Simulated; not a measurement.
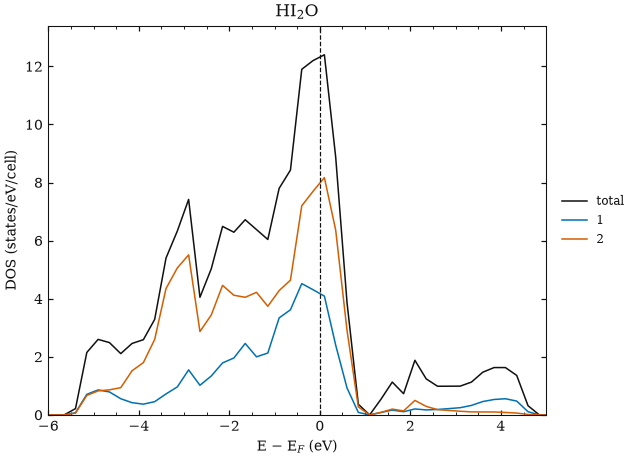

Density of states. Energies are counted from the Fermi level. The partial curves are projected on Löwdin-orthogonalised atomic shells.

Calculation on HI₂O, space group P1, 8 atoms in the cell; a = 3.64 Å, b = 7.47 Å, c = 7.05 Å, α = 74.84°, β = 90.20°, γ = 103.96°.

Computed with an electronic-structure code: DFT with a composed functional (PBE-form (κ = 0.566, μ = 0.1205) exchange, LYP correlation), PAW plane waves, no spin polarisation, 5×3×3 k mesh, 420 eV cutoff, Fermi-Dirac smearing of 0.1 eV.

Assign each number in the legend. The candidates: I 5p, O 2p.

Answer. 1 is O 2p; 2 is I 5p.

What is the density of states at the Fermi level?

Answer. It is a metal. The density of states at the Fermi level is about 12 per eV and cell (mean within 0.25 eV), or 1.5 per atom.

The structure was built from a prototype or by substitution, so it need not be a known phase. The atoms aren't at rest in this cell (largest force 1.8 eV/Å), so the relaxed material can differ. The cell is at −6 GPa in this functional. The run has no spin polarisation, and a density of states this high at the Fermi level may favour a magnetic state.

Time and hardware: the run behind this (8 atoms in its input) took 78 s (wall time) on one thread (processor not recorded). The program was a development build.
